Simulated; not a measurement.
Si$_{4}$ (charge +1): single-point calculation

Si$_{4}$, charge +1, multiplicity 2, set up with UKS revPBE0/pcseg-2.

The geometry comes from this level: r2SCAN-D4/def2-TZVP.

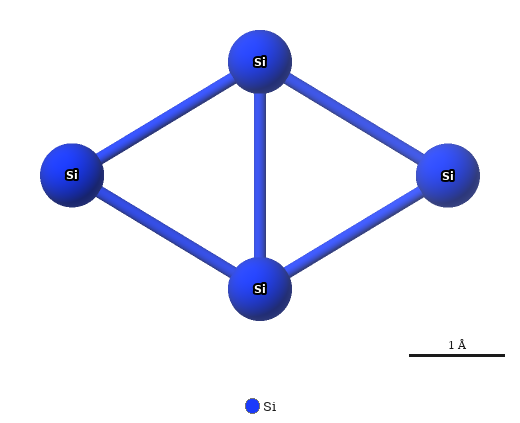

The structure (ball-and-stick view, seen on its broad side). Bond lengths as drawn: Si–Si 2.31 to 2.39 Å.

Input:
```yaml
crystal:
  periodic: [true, true, true]
  atoms:
    - {symbol: Si, position_ang: [-1.044062, -0.390885, -1.637362]}
    - {symbol: Si, position_ang: [1.045718, 0.387160, 1.637190]}
    - {symbol: Si, position_ang: [-0.892966, -0.425045, 0.670879]}
    - {symbol: Si, position_ang: [0.891311, 0.428779, -0.670708]}
basis:
  gaussian: {orbitals: pcseg-2, final_grid: {core_spheres: 8, valence_spheres: 7, degree: 23}}
total_charge: 1
magnetization: {spin_polarized: true, initial_magnetization: 1}
hamiltonian: {xc: {name: revPBE0}}
scf: {omitted_lower_state_checks: [starts]}
```

Run as:
```bash
dft run in.yaml --threads 2 --pin off --events-out ev --progress --plain --max-ram 4352MiB
```

Log:
```
Error: YAML parse error: error: line 2 column 3: crystal: missing field `lattice` (a structure is typed as `lattice` and `atoms`, a molecule's as `atoms` in Å alone, or read from a run's directory, `checkpoint`)
 --> <input>:2:3
  |
1 | crystal:
2 |   periodic: [true, true, true]
  |   ^ crystal: missing field `lattice` (a structure is typed as `lattice` and `atoms`, a molecule's as `atoms` in Å alone, or read from a run's directory, `checkpoint`)
3 |   atoms:
4 |     - {symbol: Si, position_ang: [-1.044062, -0.390885, -1.637362]}
  |
```

Outcome:

| quantity | value |
| --- | --- |
| outcome | refused by the program |
| hardware | 2 threads of Arm Neoverse V1, 23 GiB of memory available, shared host |

A setting was made wrong on purpose: periodic. The program refused the input: “YAML parse error: error: line 2 column 3: crystal: missing field `lattice` (a structure is typed as `lattice` and `atoms`, a molecule's as `atoms` in Å alone, or read from a run's directory, `checkpoint`) --> <input>:2:3 | 1 | crystal: 2 | periodic: [true, true, true] | ^ crystal: missing field `lattice` (a structure …”

Cost: the run behind this (4 atoms in its input) lasted 0.05 s of wall time on 2 threads of Arm Neoverse V1. The machine was shared, and the program was a development build.
